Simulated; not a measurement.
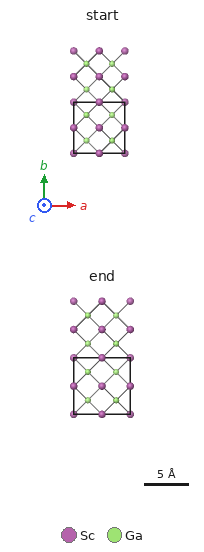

The structure of crystalline Sc3Ga2 (a generated structure, set up in Pn-3m) (coarse preliminary run) before (top) and after (bottom) a relaxation, at one scale.

Style: ball-and-stick. Shown: the cell of the calculation, repeated 1 × 2 × 1 with one cell outlined, along the c axis.

The calculation used DFT PBE, scalar-relativistic, plane waves, PAW. (plane-wave cutoff 420 eV; k-point mesh 4 × 4 × 4; occupations gaussian; smearing width 0.1 eV; no spin polarisation; cell and atoms relaxed; force threshold 0.04 eV/Å; at most 70 steps)

Q: Describe what moved and what it gained.

A: No atom moves by more than 0.005 Å relative to the cell. The volume changes by +34.9 %, with a = b = c 5.864 → 6.479 Å (+10.5 %). Among the contacts that change: Sc–Sc 2.932 → 3.240 Å, Ga–Sc 2.539 → 2.806 Å. The space group stays Pn-3m (No. 224). After 4 accepted moves (5 points after the start) the energy has fallen by 466 meV per atom. All forces vanish by symmetry, so only the cell relaxes. The pressure goes from 26.08 to 0.31 GPa. At 1 point the geometry stayed and the basis and grid were re-selected for the new cell (energy shift of 4.2 meV per atom at most each time).

The PBE cell relaxation behind this (10 atoms in its input) took 3.2 min on one thread of Intel Xeon at 2.5 GHz (Skylake/Cascade Lake), with a peak memory of 0.6 GiB. Command: `dft run input.yaml --threads 1 --pin off --max-ram 2560MiB --backend cpu --events-out ev --progress --plain --runs-dir out`. The host was shared with other jobs. The program was a development build.
